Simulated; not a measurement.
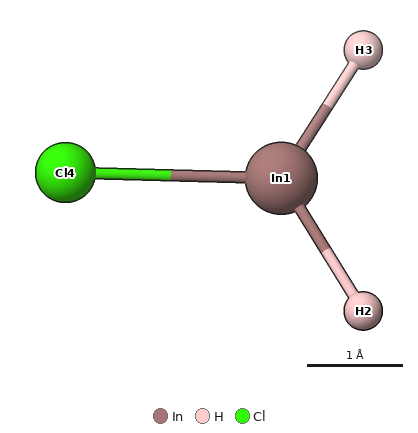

The input geometry (ball-and-stick view, seen at a tilt; atoms are numbered from 1 in the order of the input). Sticks mark near contacts.

**InH₂Cl (charge +1): single-point calculation**

The run: single-point calculation of InH₂Cl, charge +1, multiplicity 2. Method and program: wB97M-V/STO-3G, UKS.

The geometry is that of the parent species in another charge or spin state. The geometry comes from this level: GFN2-xTB.

## Log
```
Functional definition: wB97M-V
  name "wB97M-V"
  parameter omega = 0.3/bohr
  parameter cx = 0.15
  parameter cx01 = 1.007
  parameter cx10 = 0.259
  parameter css00 = 0.443
  parameter css04 = -1.437
  parameter css10 = -4.535
  parameter css20 = -3.390
  parameter css43 = 4.278
  parameter cos00 = 1.000
  parameter cos10 = 1.358
  parameter cos20 = 2.924
  parameter cos21 = -8.812
  parameter cos60 = -1.390
  parameter cos61 = 9.142
  parameter b = 6.0
  parameter c = 0.01
  gx(w, u) = 1 - cx + cx01*u + cx10*w
  gss(w, u) = css00 + css04*u^4 + css10*w + css20*w^2 + css43*w^4*u^3
  gos(w, u) = cos00 + cos10*w + (cos20 + cos21*u)*w^2 + (cos60 + cos61*u)*w^6
  exchange = spin_sum(e_x_unif_sr(omega)*gx(b97_w, b97_u_x)) + cx*exact_x_sr(omega) + exact_x_lr(omega)
  correlation = spin_sum(e_c_pw_mod_same_spin*gss(b97_w, b97_u_same))
      + integral(e_c_pw_mod_opposite_spin*gos(b97_w_opposite, b97_u_opposite)) + vv10(b, c)
692 factors; integrals over basis functions are off by at most 4.2e-9 eV
146 factors; integrals over basis functions are off by at most 8.2e-10 eV
mean field evaluation 1: about -167105.8429 eV, gradient 1.4e1 eV
mean field evaluation 2: about -167106.9860 eV, gradient 1.6e1 eV
mean field evaluation 4: about -167109.4080 eV, gradient 4.5e-1 eV
mean field evaluation 8: about -167109.3873 eV, gradient 5.5e-2 eV
mean field evaluation 16: about -167109.3874 eV, gradient 1.4e-4 eV
mean field -167109.38743381 eV, -6141.1567173815 hartree, gradient 5.5e-8 eV, S^2 0.757921; 2 other end points of the search recorded, 0 dependent functions left out
reference -167109.38743619 eV, -6141.1567174688 hartree; 34, 33 occupied and 4, 5 virtual orbitals, 692 factors
Total energy: -167109.38743619 eV, -6141.1567174688 hartree
```

This output came from the following input.

## The input
```yaml
crystal:
  periodic: [false, false, false]
  atoms:
    - {symbol: In, position_ang: [0.070210, 0.117850, -0.000370]}
    - {symbol: H, position_ang: [1.783010, 0.101380, 0.011370]}
    - {symbol: H, position_ang: [-0.755080, 1.618480, -0.019870]}
    - {symbol: Cl, position_ang: [-1.098140, -1.837720, 0.008870]}
basis:
  gaussian:
    orbitals: STO-3G
total_charge: 1
magnetization:
  spin_polarized: true
  initial_magnetization: 1
hamiltonian:
  xc: {name: wB97M-V}
accuracy: high
```

Launch command:
```bash
dft run molecule.yaml --threads 1 --pin off --max-ram 2610MiB --events-out events.jsonl --progress --plain --runs-dir runs
```

## Results in brief

- outcome: converged
- total energy: −6141.156717 hartree
- basis functions: 38
- ⟨S²⟩: 0.758
- SCF solution under orbital rotations: stable
- hardware: 1 thread of Arm Neoverse V1, 24 GiB of memory available, shared host
- wall time: 45 s
- peak memory: 0.6 GiB
